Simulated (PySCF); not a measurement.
**Two runs on NH$_{3}$**

System: NH$_{3}$, SMILES N.
Method of the first run: TDDFT B3LYP/def2-SVPD, vertical, gas phase, core orbitals frozen in the response (PySCF 2.14.0).

The geometry comes from this level: PBE0-D3(BJ)/def2-SVP. Text and figures count atoms from 1; the logs count them from 0 in places.

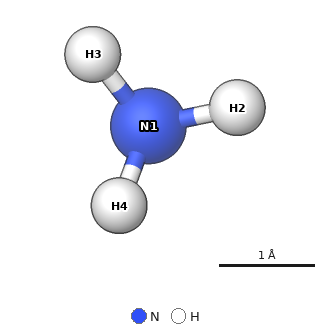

**Figure 1.** The input geometry (ball-and-stick view, seen on its broad side; atoms are numbered from 1 in the order of the input).

**The input, the first run**
```
{"job": {"kind": "uv", "xc": "B3LYP", "basis": "def2-SVPD", "ip": true}, "charge": 0, "multiplicity": 1}
N     -0.070959     0.016208     0.279620
H     -0.784367    -0.395861    -0.321617
H      0.198734     0.885366    -0.180752
H      0.739872    -0.596143     0.192299
```

The first line tells a small driver script what to run in PySCF; the rest is the geometry in Å.

Command:
```bash
OMP_NUM_THREADS=1 python <driver script> task.json out
```

Hardware: 1 CPU thread, shared host.

**Output (the first run)**
```
coarse grid: 2928 points
cycle   1  E = -56.4887233847  dE = -9.449e-02  |g| = 3.722e-01  |ddm| = 1.857e+00
cycle   2  E = -56.4487000973  dE =  4.002e-02  |g| = 5.643e-01  |ddm| = 1.252e+00
cycle   3  E = -56.5210161565  dE = -7.232e-02  |g| = 1.644e-02  |ddm| = 6.528e-01
cycle   4  E = -56.5210772291  dE = -6.107e-05  |g| = 2.654e-03  |ddm| = 1.518e-02
cycle   5  E = -56.5210786709  dE = -1.442e-06  |g| = 3.488e-04  |ddm| = 3.851e-03
final grid: 27112 points
cycle   6  E = -56.5243647305  dE = -6.106e-06  |g| = 3.581e-03  |ddm| = 1.173e-02
cycle   7  E = -56.5243613384  dE =  3.392e-06  |g| = 5.357e-03  |ddm| = 9.372e-03
cycle   8  E = -56.5243675217  dE = -6.183e-06  |g| = 7.040e-05  |ddm| = 5.879e-03
cycle   9  E = -56.5243675229  dE = -1.162e-09  |g| = 1.910e-05  |ddm| = 1.171e-04
cycle  10  E = -56.5243675230  dE = -9.058e-11  |g| = 1.219e-06  |ddm| = 2.546e-05
converged SCF energy = -56.5243675230

Static polarisability (au): isotropic 13.638, principal 13.469 13.470 13.976

Singlet excitations
state   eV       nm        f      main configurations
  1   6.8410    181.2   0.08103   H->L 1.00
  2   8.9668    138.3   0.02038   H->L+1 0.99
  3   8.9671    138.3   0.02037   H->L+2 0.99
  4  10.6890    116.0   0.00039   H->L+3 0.98
  5  10.6892    116.0   0.00039   H->L+4 0.98
  6  11.4391    108.4   0.02201   H->L+5 0.92
  7  11.9091    104.1   0.10074   H-1->L 0.96
  8  11.9100    104.1   0.10065   H-2->L 0.96
  9  12.4253     99.8   0.15475   H->L+6 0.71, H->L+7 0.23
 10  12.4255     99.8   0.15466   H->L+7 0.71, H->L+6 0.23

Triplet excitations (Tamm-Dancoff, eV): 6.4015 8.4836 8.4840 10.2690
Vertical ionisation energy (delta-SCF) = 11.0858 eV
```

The second run used a changed input.

**The two runs side by side**

| quantity | the first run | the second run |
| --- | --- | --- |
| outcome | converged | converged |
| total energy (hartree) | −56.524368 | −56.493235 |
| HOMO (eV) | −7.54 | −9.32 |
| LUMO (eV) | 0.56 | 1.64 |
| dipole moment (D) | 1.62 | 1.67 |
| lowest excitation (eV) | 6.84 | 7.03 |
| SCF iterations | 10 | 10 |
| strongest computed line (eV) | 12.43 | 12.61 |
| basis functions | 44 | 44 |
| wall time (shared host) | 1.2 s | 1.3 s |

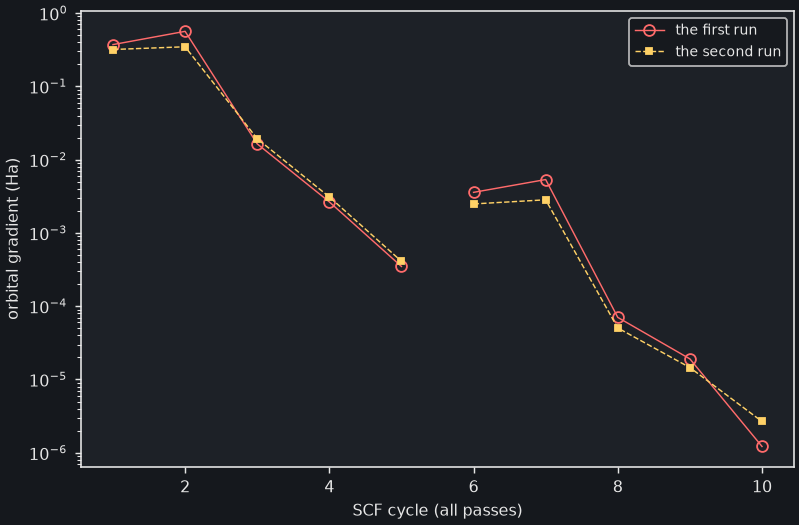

**Figure 2.** Convergence of the two runs: orbital gradient against the SCF cycle. A break in a curve parts two SCF passes (coarse and final grid). The first run takes 10 cycles in all, and the second run takes 10.

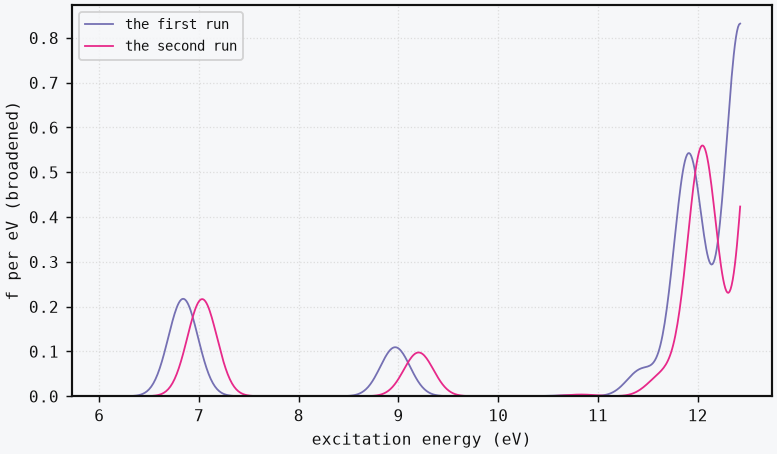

**Figure 3.** Absorption of the two runs from their computed states, each broadened by a Gaussian of 0.35 eV full width; the range ends where the shorter list of states ends.

Which change of the input explains these differences?

The change (lines with − go, lines with + come):
```diff
-"xc": "B3LYP"
+"xc": "CAM-B3LYP"
```

The total energies belong to different methods, so their difference says nothing on which is more stable or more accurate. The HOMO goes from −7.54 to −9.32 eV. The LUMO goes from 0.56 to 1.64 eV. The dipole moment goes from 1.62 to 1.67 D. The lowest excitation goes from 6.84 to 7.03 eV. The strongest computed line goes from 12.43 to 12.61 eV (the strongest in each run, whichever transition that is). The functional changes from B3LYP to CAM-B3LYP. The number of SCF iterations is the same.

**Output (the second run)**
```
coarse grid: 2928 points
cycle   1  E = -56.4648944613  dE = -1.247e-01  |g| = 3.189e-01  |ddm| = 1.843e+00
cycle   2  E = -56.4636357120  dE =  1.259e-03  |g| = 3.475e-01  |ddm| = 1.000e+00
cycle   3  E = -56.4892349577  dE = -2.560e-02  |g| = 1.934e-02  |ddm| = 3.928e-01
cycle   4  E = -56.4893125194  dE = -7.756e-05  |g| = 3.101e-03  |ddm| = 2.467e-02
cycle   5  E = -56.4893156618  dE = -3.142e-06  |g| = 4.108e-04  |ddm| = 1.211e-02
final grid: 27112 points
cycle   6  E = -56.4932337201  dE = -5.182e-06  |g| = 2.489e-03  |ddm| = 7.522e-03
cycle   7  E = -56.4932334080  dE =  3.120e-07  |g| = 2.834e-03  |ddm| = 5.213e-03
cycle   8  E = -56.4932350737  dE = -1.666e-06  |g| = 5.049e-05  |ddm| = 2.985e-03
cycle   9  E = -56.4932350754  dE = -1.676e-09  |g| = 1.455e-05  |ddm| = 1.123e-04
cycle  10  E = -56.4932350755  dE = -1.035e-10  |g| = 2.673e-06  |ddm| = 3.511e-05
converged SCF energy = -56.4932350755

Static polarisability (au): isotropic 13.435, principal 13.315 13.316 13.676

Singlet excitations
state   eV       nm        f      main configurations
  1   7.0317    176.3   0.08079   H->L 0.99
  2   9.2016    134.7   0.01820   H->L+1 0.98
  3   9.2020    134.7   0.01819   H->L+2 0.98
  4  10.8299    114.5   0.00070   H->L+3 0.98
  5  10.8302    114.5   0.00070   H->L+4 0.98
  6  11.6467    106.5   0.01702   H->L+5 0.93
  7  12.0473    102.9   0.10400   H-1->L 0.95
  8  12.0483    102.9   0.10391   H-2->L 0.95
  9  12.6095     98.3   0.16102   H->L+6 0.86
 10  12.6096     98.3   0.16088   H->L+7 0.86

Triplet excitations (Tamm-Dancoff, eV): 6.5780 8.7105 8.7109 10.4285
Vertical ionisation energy (delta-SCF) = 11.0766 eV
```

Hardware used for the timed runs behind this: one thread of Arm Neoverse V1. The machines were shared with other jobs.
